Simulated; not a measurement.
**Electron–phonon scattering in ZnCu in the L11 ordering**

Question: is the lattice of ZnCu in the L11 ordering stable, and if so, what are its coupling constant and resistivity?

Method: DFT PBEsol, scalar-relativistic, plane waves, PAW.

The structure was built from a prototype and need not be the compound's stable phase.

### Step 1. The structure

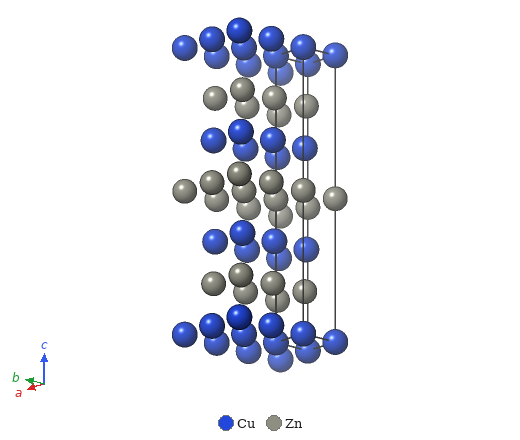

The starting structure, seen from a free direction (copper blue, zinc grey). 2×3×1 cells are drawn. This picture shows the conventional cell, with its axes. Some periodic images of atoms are drawn too.

### Step 2. Rough relaxation

Large forces or a large pressure at the start call for a first relaxation with loose thresholds.

input.yaml reads:

```yaml
crystal:
  lattice:
    - [3.7745, 1.88725, 1.88725]
    - [1.88725, 3.7745, 1.88725]
    - [1.88725, 1.88725, 3.7745]
  atoms:
    - { symbol: Cu, position: [0.0, 0.0, 0.0] }
    - { symbol: Zn, position: [0.5, 0.5, 0.5] }
kpoints:
  mp_grid: { grid: [9, 9, 9] }
hamiltonian:
  xc: pbesol
scf:
  occupations: { method: gaussian, width: 0.1 }
output:
  forces: true
  stress: true
  eigenvalues: true
relax:
  adjacent_minimum: "off"
  f_tol: 0.05
  max_steps: 80
  cell: { stress_tol: 0.5 }
```

Command:

```bash
dft run input.yaml --threads 4 --pin off --max-ram 8192MiB --backend cpu --events-out ev --progress --plain --runs-dir out
```

Numbers of over 12 decimals in the logs are rounded to 6 here.

The log of the run:

```text
The last accepted step is kept in <dir> (removed where the run ends without a failure and the disk answers)
basis.fft_grid_basis auto: the FFT boxes are laid along the combinations [[1, 0, -1], [0, 1, -1], [0, 0, 1]] of the cell's own vectors, 2.669, 2.669 and 4.623 Å long. The dense box has 18×18×32 points. Along the cell's own vectors, as sized, it would have 32×32×32, 3.16 times as many. Of the 12 symmetry operations that the crystal satisfies within crystal.symmetry.tolerance (time reversal apart; of a slab, those that [...]
Engine: dft, x86_64-unknown-linux-gnu
Pseudopotentials: kind: paw
Pseudopotential: Cu, paw, valence charge 19, recommended cutoff 420 eV (normal), Cu.paw
Pseudopotential: Zn, paw, valence charge 12, recommended cutoff 420 eV (normal), Zn.paw
Functional definition: PBEsol
  exchange = pbesol_x
  correlation = pbesol_c
Crystal: 2 atoms, lattice volume = 26.887 Å³
Basis set: ecut = 420 eV, 525 PW (Γ), FFT grids on a1−a3, a2−a3, a3, exchange–correlation on 36×36×64 points (8 copies of the dense FFT grid, shifted against one another)
Bands: 20, of which v1, the nominal top of the filled ones, is band 16 counted from 1 (15 counted from 0)
Symmetry: 12 space group operations
Space group: R-3m (ITA 166), of the structure as read, at distance tolerance 3.0e-5 Å
k-points: 85 of 729
Non-local potential: Cu, projectors of the file, l = 0: 3, l = 1: 2, l = 2: 3, l = 3: 1
Non-local potential: Zn, projectors of the file, l = 0: 2, l = 1: 2, l = 2: 3, l = 3: 1
PAW form: soft (Blöchl's): semilocal exchange-correlation on the pseudo side does not see the compensation charge
PAW frozen core: Cu, regenerated for the run's functional, and the local potential with it (the file was generated under x = pbe(κ = 0.804, μ = 0.219515), c = pbe(β = 0.066725))
PAW frozen core: Zn, regenerated for the run's functional, and the local potential with it (the file was generated under x = pbe(κ = 0.804, μ = 0.219515), c = pbe(β = 0.066725))
PAW one-centre angular grid: Cu, 590 points (default); XC on 64 Gauss nodes
PAW one-centre angular grid: Zn, 590 points (default); XC on 64 Gauss nodes
Initial density: superposition of atomic densities (neutral atoms: chi_scale 0, normalization atom), corrected by the library's trained network
Initial wavefunctions: pseudopotential atomic-orbital guess
Functional: x = pbesol(κ = 0.804, μ = 0.123457), c = pbesol(β = 0.046)
SCF iter   1: F=—  HF=-9869.767999 eV  |F-HF|=—  |Δ(HF+E_count)|=         —  Δρ=1.29e-2  dr2=2.56e-2  ethr=1.77e-3  ⟨swp⟩=5.4  Hψ=7291  notcnv=0
preconditioner: auto → none  [metal: Δε(μ)=0.056 eV  Ē_g=12.362 eV  σ=0.100 eV  W_gap=0.31  n_scr=8 (ndim 8)  ℏωp=34.3 eV  f_vac=0.000  D(μ)=0.46/eV (n_scr^D=2)  sad-step TF]
SCF iter   2: F=—  HF=-9869.763376 eV  |F-HF|=—  |Δ(HF+E_count)|=   4.62e-3  Δρ=2.76e-3  dr2=1.86e-3  ethr=8.26e-5  ⟨swp⟩=2.2  Hψ=3124  notcnv=0  defer=6
SCF iter   3: F=—  HF=-9869.762989 eV  |F-HF|=—  |Δ(HF+E_count)|=   3.86e-4  Δρ=1.17e-3  dr2=2.02e-4  ethr=6.01e-6  ⟨swp⟩=1.5  Hψ=1793  notcnv=0  defer=6
SCF iter   4: F=—  HF=-9869.762948 eV  |F-HF|=—  |Δ(HF+E_count)|=   4.08e-5  Δρ=9.85e-5  dr2=1.74e-6  ethr=6.50e-7  ⟨swp⟩=2.4  Hψ=2734  notcnv=0  defer=6
SCF iter   5: F=—  HF=-9869.762941 eV  |F-HF|=—  |Δ(HF+E_count)|=   7.70e-6  Δρ=5.56e-5  dr2=4.17e-7  ethr=5.60e-9  ⟨swp⟩=2.1  Hψ=2864  notcnv=0  defer=6
SCF iter   6: F=-9869.762941 eV  HF=-9869.762941 eV  |F-HF|=3.37e-8  |Δ(HF+E_count)|=   9.26e-8  Δρ=1.62e-5  dr2=2.17e-8  ethr=3.23e-10  ⟨swp⟩=4.8  Hψ=8040  notcnv=0
SCF 1 converged in 6 iterations: F = -9869.762941 eV  dr2 = 2.17e-8
  greatest PAW one-centre occupation: 1.000 electrons in one spin orbital (limit 2), on the Cu atom at site 0 (counted from 0), in its partial waves of l = 0
relax step   1: F+E_penalty+E_count = -9869.76294066 eV  Δ(F+E_penalty+E_count) = +0.000e0 eV  max|allowed force component| = 3.366e-29 eV/Å  Δτ_max = 0.0000 Å  P = -9.111 GPa  Ω = 26.887 Å³  (6 SCF iters, dr2 threshold 1.00e-7 eV, accepted)
Crystal: 2 atoms, lattice volume = 25.416 Å³
Basis set: ecut = 420 eV, 501 PW (Γ), FFT grids on a1−a3, a2−a3, a3, exchange–correlation on 36×36×64 points (8 copies of the dense FFT grid, shifted against one another)
Initial density: handed on by an earlier stage of this run
Initial wavefunctions: those handed on with the density
iter 1 solved again at ethr=2.37e-4 eV; its pass at ethr=3.10e-3 eV (dr2=7.36e-2 eV) is discarded
SCF iter   1: F=—  HF=-9869.844843 eV  |F-HF|=—  |Δ(HF+E_count)|=         —  Δρ=2.02e-2  dr2=7.44e-2  ethr=2.37e-4  ⟨swp⟩=1.3  Hψ=9263  notcnv=0
preconditioner: auto → none  [metal: Δε(μ)=0.080 eV  Ē_g=12.768 eV  σ=0.100 eV  W_gap=0.43  n_scr=8 (ndim 8)  ℏωp=35.3 eV  f_vac=0.000  D(μ)=0.31/eV (n_scr^D=2)]
SCF iter   2: F=—  HF=-9869.832201 eV  |F-HF|=—  |Δ(HF+E_count)|=   1.26e-2  Δρ=1.80e-3  dr2=1.42e-3  ethr=2.37e-4  ⟨swp⟩=2.0  Hψ=2536  notcnv=0
SCF iter   3: F=—  HF=-9869.831193 eV  |F-HF|=—  |Δ(HF+E_count)|=   1.01e-3  Δρ=1.56e-3  dr2=4.79e-4  ethr=4.57e-6  ⟨swp⟩=2.0  Hψ=3083  notcnv=0
SCF iter   4: F=—  HF=-9869.831083 eV  |F-HF|=—  |Δ(HF+E_count)|=   1.10e-4  Δρ=2.84e-4  dr2=1.17e-5  ethr=1.54e-6  ⟨swp⟩=2.4  Hψ=2584  notcnv=0
SCF iter   5: F=—  HF=-9869.831080 eV  |F-HF|=—  |Δ(HF+E_count)|=   3.24e-6  Δρ=1.18e-4  dr2=7.79e-7  ethr=3.77e-8  ⟨swp⟩=2.1  Hψ=2677  notcnv=0
SCF iter   6: F=—  HF=-9869.831081 eV  |F-HF|=—  |Δ(HF+E_count)|=   1.08e-6  Δρ=3.53e-5  dr2=7.29e-8  ethr=6.45e-10  ⟨swp⟩=6.5  Hψ=8589  notcnv=0
SCF iter   7: F=-9869.831081 eV  HF=-9869.831081 eV  |F-HF|=1.30e-9  |Δ(HF+E_count)|=   1.59e-7  Δρ=1.91e-6  dr2=8.34e-10  ethr=2.35e-10  ⟨swp⟩=4.4  Hψ=6359  notcnv=0
SCF 2 converged in 7 iterations: F = -9869.831081 eV  dr2 = 8.34e-10
relax step   2: F+E_penalty+E_count = -9869.83108075 eV  Δ(F+E_penalty+E_count) = -6.814e-2 eV  max|allowed force component| = 3.997e-29 eV/Å  Δτ_max = 0.0000 Å  P = -3.543 GPa  Ω = 25.416 Å³  energy of the carried Pulay correction = +8.613e-4 eV  (7 SCF iters, dr2 threshold 2.00e-7 eV, accepted)
Crystal: 2 atoms, lattice volume = 24.519 Å³
Basis set: ecut = 420 eV, 493 PW (Γ), FFT grids on a1−a3, a2−a3, a3, exchange–correlation on 36×36×64 points (8 copies of the dense FFT grid, shifted against one another)
iter 1 solved again at ethr=9.42e-5 eV; its pass at ethr=3.10e-3 eV (dr2=2.92e-2 eV) is discarded
SCF iter   1: F=—  HF=-9869.846653 eV  |F-HF|=—  |Δ(HF+E_count)|=         —  Δρ=1.30e-2  dr2=2.97e-2  ethr=9.42e-5  ⟨swp⟩=2.0  Hψ=9969  notcnv=0
preconditioner: auto → none  [metal: Δε(μ)=0.061 eV  Ē_g=13.096 eV  σ=0.100 eV  W_gap=0.32  n_scr=8 (ndim 8)  ℏωp=36.0 eV  f_vac=0.000  D(μ)=0.35/eV (n_scr^D=2)]
SCF iter   2: F=—  HF=-9869.841383 eV  |F-HF|=—  |Δ(HF+E_count)|=   5.27e-3  Δρ=1.13e-3  dr2=4.59e-4  ethr=9.42e-5  ⟨swp⟩=2.0  Hψ=2436  notcnv=0
SCF iter   3: F=—  HF=-9869.841109 eV  |F-HF|=—  |Δ(HF+E_count)|=   2.74e-4  Δρ=7.49e-4  dr2=1.18e-4  ethr=1.48e-6  ⟨swp⟩=2.2  Hψ=2822  notcnv=0
SCF iter   4: F=—  HF=-9869.841068 eV  |F-HF|=—  |Δ(HF+E_count)|=   4.09e-5  Δρ=1.28e-4  dr2=1.46e-6  ethr=3.79e-7  ⟨swp⟩=2.3  Hψ=2183  notcnv=0
SCF iter   5: F=—  HF=-9869.841070 eV  |F-HF|=—  |Δ(HF+E_count)|=   1.66e-6  Δρ=4.64e-5  dr2=1.24e-7  ethr=4.71e-9  ⟨swp⟩=2.0  Hψ=3008  notcnv=0
SCF iter   6: F=-9869.841070 eV  HF=-9869.841070 eV  |F-HF|=2.03e-7  |Δ(HF+E_count)|=   2.81e-7  Δρ=2.83e-5  dr2=1.03e-7  ethr=4.00e-10  ⟨swp⟩=6.1  Hψ=8649  notcnv=0
SCF 3 converged in 6 iterations: F = -9869.841070 eV  dr2 = 1.03e-7
relax step   3: F+E_penalty+E_count = -9869.84107006 eV  Δ(F+E_penalty+E_count) = -9.989e-3 eV  max|allowed force component| = 8.835e-29 eV/Å  Δτ_max = 0.0000 Å  P = +1.101 GPa  Ω = 24.519 Å³  energy of the carried Pulay correction = +1.409e-3 eV  (6 SCF iters, dr2 threshold 2.00e-7 eV, accepted)
[...]
relax step   4: F+E_penalty+E_count = -9869.84173817 eV  Δ(F+E_penalty+E_count) = -6.681e-4 eV  max|allowed force component| = 8.415e-29 eV/Å  Δτ_max = 0.0000 Å  P = -0.072 GPa  Ω = 24.726 Å³  energy of the carried Pulay correction = +1.281e-3 eV  (6 SCF iters, dr2 threshold 2.00e-7 eV, accepted)
Basis set: ecut = 420 eV, 499 PW (Γ), FFT grids on a1−a3, a2−a3, a3, exchange–correlation on 36×36×60 points (8 copies of the dense FFT grid, shifted against one another)
Initial wavefunctions: pseudopotential atomic-orbital guess (no wavefunctions were taken with the density)
iter 1 solved again at ethr=3.73e-8 eV; its pass at ethr=3.10e-3 eV (dr2=1.16e-5 eV) is discarded
SCF iter   1: F=—  HF=-9869.840315 eV  |F-HF|=—  |Δ(HF+E_count)|=         —  Δρ=1.83e-4  dr2=1.62e-6  ethr=3.73e-8  ⟨swp⟩=3.2  Hψ=12386  notcnv=0
preconditioner: auto → none  [metal: Δε(μ)=0.080 eV  Ē_g=13.088 eV  σ=0.100 eV  W_gap=0.42  n_scr=8 (ndim 8)  ℏωp=35.8 eV  f_vac=0.000  D(μ)=0.31/eV (n_scr^D=2)]
SCF iter   2: F=—  HF=-9869.840309 eV  |F-HF|=—  |Δ(HF+E_count)|=   5.52e-6  Δρ=1.66e-4  dr2=3.01e-6  ethr=5.22e-9  ⟨swp⟩=2.1  Hψ=3037  notcnv=0
SCF iter   3: F=—  HF=-9869.840310 eV  |F-HF|=—  |Δ(HF+E_count)|=   3.44e-7  Δρ=5.02e-5  dr2=3.39e-7  ethr=5.22e-9  ⟨swp⟩=2.0  Hψ=2582  notcnv=0
SCF iter   4: F=—  HF=-9869.840309 eV  |F-HF|=—  |Δ(HF+E_count)|=   2.79e-7  Δρ=7.14e-6  dr2=4.46e-9  ethr=1.09e-9  ⟨swp⟩=2.0  Hψ=2689  notcnv=0
iter 5 did not close the SCF: its close was put off for the readings that it lacked (scf_convergence_deferred on its scf_iter line)
SCF iter   5: F=-9869.840309 eV  HF=-9869.840309 eV  |F-HF|=1.82e-10  |Δ(HF+E_count)|=  6.73e-10  Δρ=2.49e-6  dr2=5.00e-10  ethr=1.44e-11  ⟨swp⟩=2.1  Hψ=2650  notcnv=0
SCF iter   6: F=-9869.840309 eV  HF=-9869.840309 eV  |F-HF|=1.46e-11  |Δ(HF+E_count)|=  2.84e-10  Δρ=6.99e-7  dr2=5.49e-11  ethr=1.61e-12  ⟨swp⟩=3.1  Hψ=6516  notcnv=0
SCF 5 converged in 6 iterations: F = -9869.840309 eV  dr2 = 5.49e-11
relax step   5: F+E_penalty+E_count = -9869.84030948 eV  Δ(F+E_penalty+E_count) = +1.429e-3 eV  max|allowed force component| = 2.188e-28 eV/Å  Δτ_max = 0.0000 Å  P = -0.049 GPa  Ω = 24.726 Å³  stress off target by 1.09e-1 GPa  SCF on the basis re-selected at this cell (its energy is not comparable with the rows above)  (6 SCF iters)
basis re-selected at this cell: Δ(F+E_penalty+E_count) = +1.429e-3 eV, ΔP = +0.023 GPa vs the last step (what re-selecting the basis moved, of the pressure what is left beyond the Pulay correction that the steps carried, after the strain that the cell walked since its last selection, with what the two solves' SCF thresholds leave and, on support functions, any second-order correction that the steps lacked; it is no measure of the basis error at this ecutwfc). The dense FFT grid was sized anew with the basis: this SCF ran on 18×18×30 points, the steps before it on 18×18×32, so part of this shift can come from that change (see relax.cell in the input reference). [rest of the remark cut]
SCF converged after 6 iterations
Free energy (F): -9869.840309 eV
Harris-Foulkes:  -9869.840309 eV  (|F-HF|=1.46e-11)
Internal energy: -9869.838742 eV  (E = F + TS)
E sigma→0 (E₀):  -9869.839526 eV
Entropy (-TS):   -0.001568 eV (-0.784 meV/atom)
Fermi energy:    14.999075 eV
--- Per-component energies (eV) ---
  E_band       = -304.055878
  E_kinetic    = 432.793148
  E_local      = -5783.553183  (includes V_loc(G=0)·N_el)
  E_nonlocal   = 1003.063196
  E_hartree    = 2526.726296
  E_xc         = -226.470109
  E_vxc        = -170.170998  (∫ρ·V_xc dr)
  E_paw        = -3413.658510  (= ΣΔE_a)
  E_vpaw       = -839.640390  (= ΣTr[D̂ρ^β])
  E_aug_tail   = -0.000110  (compensation charges beyond the density's cutoff)
  E_ewald      = -4409.743027
  E_core_change = 1.003557  (= ΣΔE_core)
  E_smearing   = -0.001568  (= −TS)
  E_closure    = 0.000000  (closes the sum)
  Σ components = -9869.840309   (vs F -9869.840309, Δ=0.00e0)
--- Forces (eV/Å), atoms counted from 1 ---
  atom   1  Cu    -0.00000000     0.00000000    -0.00000000
  atom   2  Zn     0.00000000    -0.00000000     0.00000000
  max |Σ_I F_I| component: 1.01e-28 eV/Å
--- Stress (GPa, compression-positive) ---
       -0.048536      -0.030300      -0.030300
       -0.030300      -0.048536      -0.030300
       -0.030300      -0.030300      -0.048536
  P = ⅓ Tr σ = -0.0485 GPa (-0.485 kbar)
--- Band table (eV; the first three rows and the last of 85) ---
  k-point 0: bands = [... 12 lower, 11.8425, 12.4562, 12.4562, 12.7736, 16.8460, 33.4517, 33.4517, 34.0050]
  k-point 1: bands = [... 12 lower, 11.8601, 11.9614, 12.4199, 13.7728, 17.1127, 29.4413, 31.8992, 33.0558]
  k-point 2: bands = [... 12 lower, 11.6720, 12.2737, 12.3279, 15.0586, 18.1174, 24.3370, 28.6128, 29.9025]
  k-point 84: bands = [... 12 lower, 11.7175, 11.9183, 12.3753, 12.3858, 25.7656, 26.7533, 29.1024, 31.3138]
--- Relaxed structure (4 steps of the walk, 4 accepted, 1 SCFs on fresh bases) ---
  F+E_penalty+E_count = -9869.84030948 eV   max|allowed force component| = 2.188e-28 eV/Å   (the final SCF, on the basis selected at the relaxed cell)
  cell:  # Å, volume = 24.7263 Å³
    - [3.632926, 1.778454, 1.778454]
    - [1.778454, 3.632926, 1.778454]
    - [1.778454, 1.778454, 3.632926]
  atoms:
    - { symbol: Cu, position: [0, 0, 0] }
    - { symbol: Zn, position: [0.5, 0.5, 0.5] }
```

Run time: 3.1 s. Hardware: 4 threads of Intel Xeon Platinum 8488C (Sapphire Rapids), shared host; peak memory 0.42 GiB.

The steps of the relaxation:

```tsv
step	energy less that of the first step (eV)	largest force component (eV/Å)	pressure (GPa)	volume (Å³)
1	0.0000	0.0000	-9.11	26.89
2	-0.0681	0.0000	-3.54	25.42
3	-0.0781	0.0000	1.10	24.52
4	-0.0788	0.0000	-0.07	24.73
5*	-0.0774	0.0000	-0.05	24.73
```

Relaxation steps marked * repeat the geometry before them on a plane-wave basis chosen anew for their cell, so energy and pressure can jump there.

The run keeps the 12 symmetry operations that it works with, so distortions that break them were not tested.

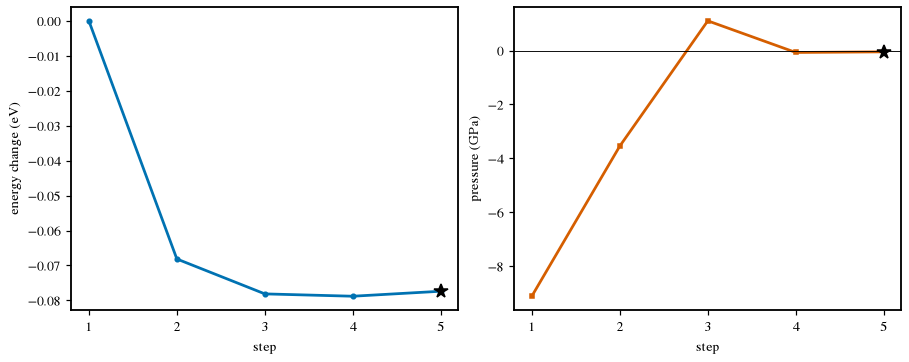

Energy and pressure along the relaxation. Stars mark steps on a basis chosen anew.

```tsv
conventional cell, symmetrised	before	after	change
a (Å)	2.669	2.623	-1.7 %
b (Å)	2.669	2.623	-1.7 %
c (Å)	13.075	12.453	-4.8 %
volume (Å³/atom)	13.44	12.36	-8.0 %
```

The relaxed structure:

```cif
data_structure
_symmetry_space_group_name_H-M 'P 1'
_symmetry_Int_Tables_number 1
_cell_length_a 4.4186
_cell_length_b 4.4186
_cell_length_c 4.4186
_cell_angle_alpha 34.528
_cell_angle_beta 34.528
_cell_angle_gamma 34.528
_cell_volume 24.73
loop_
_atom_site_label
_atom_site_type_symbol
_atom_site_fract_x
_atom_site_fract_y
_atom_site_fract_z
_atom_site_occupancy
Cu1 Cu 0.00000 0.00000 0.00000 1
Zn2 Zn 0.50000 0.50000 0.50000 1
```

Numbers from this step:

```
pressure          : -0.04854 GPa
volume per atom   : 12.36 Å³
metallic on mesh  : yes
gap on the k-mesh : 0 eV
```

The largest force is now zero by symmetry and the largest stress component 0.049 GPa.

### Step 3. Relaxation

The structure is brought to rest under this functional.

input.yaml, the sections that differ from step 2:

```yaml
crystal:
  lattice:
    - [3.6329264721, 1.7784542915, 1.7784542915]
    - [1.7784542915, 3.6329264721, 1.7784542915]
    - [1.7784542915, 1.7784542915, 3.6329264721]
  atoms:
    - { symbol: Cu, position: [0.0, 0.0, 0.0] }
    - { symbol: Zn, position: [0.5, 0.5, 0.5] }
kpoints:
  mp_grid: { grid: [15, 15, 15] }
relax:
  adjacent_minimum: "off"
  f_tol: 0.005
  max_steps: 80
  cell: { stress_tol: 0.05 }
# hamiltonian, scf, output: as in step 2
```

The log of the run:

```text
[the first part of the log is left out]
  E_xc         = -226.475103
  E_vxc        = -170.177615  (∫ρ·V_xc dr)
  E_paw        = -3413.549148  (= ΣΔE_a)
  E_vpaw       = -839.433742  (= ΣTr[D̂ρ^β])
  E_aug_tail   = -0.000111  (compensation charges beyond the density's cutoff)
  E_ewald      = -4409.852530
  E_core_change = 1.003557  (= ΣΔE_core)
  E_smearing   = -0.002383  (= −TS)
  E_closure    = -0.000000  (closes the sum)
  Σ components = -9869.815540   (vs F -9869.815540, Δ=0.00e0)
[...]
--- Stress (GPa, compression-positive) ---
       -0.005583      -0.000956      -0.000956
       -0.000956      -0.005583      -0.000956
       -0.000956      -0.000956      -0.005583
  P = ⅓ Tr σ = -0.0056 GPa (-0.056 kbar)
--- Band table (eV; the first three rows and the last of 344) ---
[...]
--- Relaxed structure (3 steps of the walk, 3 accepted, 1 SCFs on fresh bases) ---
[...]
cell:  # Å, volume = 24.7219 Å³
    - [3.634188, 1.780595, 1.780595]
    - [1.780595, 3.634188, 1.780595]
    - [1.780595, 1.780595, 3.634188]
  atoms:
    - { symbol: Cu, position: [0, 0, 0] }
    - { symbol: Zn, position: [0.500000, 0.500000, 0.500000] }
```

Wall time 7.5 s (4 threads); peak memory 0.54 GiB; 27 s of CPU time.

Step by step:

```tsv
step	energy less that of the first step (eV)	largest force component (eV/Å)	pressure (GPa)	volume (Å³)
1	0.0000	0.0000	-0.02	24.73
2	0.0000	0.0000	-0.01	24.72
3	0.0000	0.0000	-0.01	24.72
4	0.0000	0.0000	-0.01	24.72
```

The log counts 1 steps on a newly chosen plane-wave basis, not all of them marked here; energy and pressure can jump at such steps.

```tsv
conventional cell, symmetrised	before	after	change
a (Å)	2.623	2.621	-0.0 %
b (Å)	2.623	2.621	-0.0 %
c (Å)	12.453	12.463	+0.1 %
volume (Å³/atom)	12.36	12.36	-0.0 %
```

The relaxed structure:

```xyz
2
Lattice="3.6342 1.7806 1.7806 1.7806 3.6342 1.7806 1.7806 1.7806 3.6342" Properties=species:S:1:pos:R:3 pbc="T T T"
Cu    0.0000    0.0000    0.0000
Zn    3.5977    3.5977    3.5977
```

This step gave:

* pressure: -0.005583 GPa

The largest force is now zero by symmetry and the largest stress component 0.0056 GPa.

### Step 4. Tight relaxation

No force is left; the cell is relaxed once more with another smearing and tight thresholds.

input.yaml, the sections that differ from step 3:

```yaml
crystal:
  lattice:
    - [3.6341877093, 1.7805947008, 1.7805947008]
    - [1.7805947008, 3.6341877093, 1.7805947008]
    - [1.7805947008, 1.7805947008, 3.6341877093]
  atoms:
    - { symbol: Cu, position: [0.0, 0.0, 0.0] }
    - { symbol: Zn, position: [0.5, 0.5, 0.5] }
scf:
  occupations: { method: methfessel_paxton, width: 0.2 }
relax:
  adjacent_minimum: "off"
  f_tol: 0.001
  max_steps: 60
  cell: { stress_tol: 0.01 }
# kpoints, hamiltonian, output: as in step 3
```

The log of the run:

```text
[the first part of the log is left out]
  E_xc         = -226.476010
  E_vxc        = -170.178748  (∫ρ·V_xc dr)
  E_paw        = -3413.550078  (= ΣΔE_a)
  E_vpaw       = -839.435642  (= ΣTr[D̂ρ^β])
  E_aug_tail   = -0.000112  (compensation charges beyond the density's cutoff)
  E_ewald      = -4409.904213
  E_core_change = 1.003557  (= ΣΔE_core)
  E_smearing   = 0.000383  (= −TS)
  E_closure    = -0.000000  (closes the sum)
  Σ components = -9869.814148   (vs F -9869.814148, Δ=0.00e0)
[...]
--- Stress (GPa, compression-positive) ---
       -0.003610       0.005509       0.005509
        0.005509      -0.003610       0.005509
        0.005509       0.005509      -0.003610
  P = ⅓ Tr σ = -0.0036 GPa (-0.036 kbar)
--- Band table (eV; the first three rows and the last of 344) ---
[...]
--- Relaxed structure (2 steps of the walk, 2 accepted, 1 SCFs on fresh bases) ---
[...]
cell:  # Å, volume = 24.7209 Å³
    - [3.634224, 1.780701, 1.780701]
    - [1.780701, 3.634224, 1.780701]
    - [1.780701, 1.780701, 3.634224]
  atoms:
    - { symbol: Cu, position: [0, 0, 0] }
    - { symbol: Zn, position: [0.500000, 0.500000, 0.500000] }
```

The job ended after 5.3 s (4 threads; peak memory 0.53 GiB).

Little changed from the start: no atom moved by 0.005 Å and no cell edge by 0.1 %.

Numbers from this step:

```
pressure : -0.003610 GPa
```

The largest force is now zero by symmetry and the largest stress component 0.0055 GPa, small enough for phonons.

(Part 1 of 4 ends here.)

[Logs are printed without paths, hosts, clocks, repeated set-up lines and the standing remarks that a program may print on its own settings, such as how far it seeks lower states.]

[Hosts, paths, dates, database ids (printed as entryN), source tags and the programs' standing remarks are cut or masked in the printed files.]
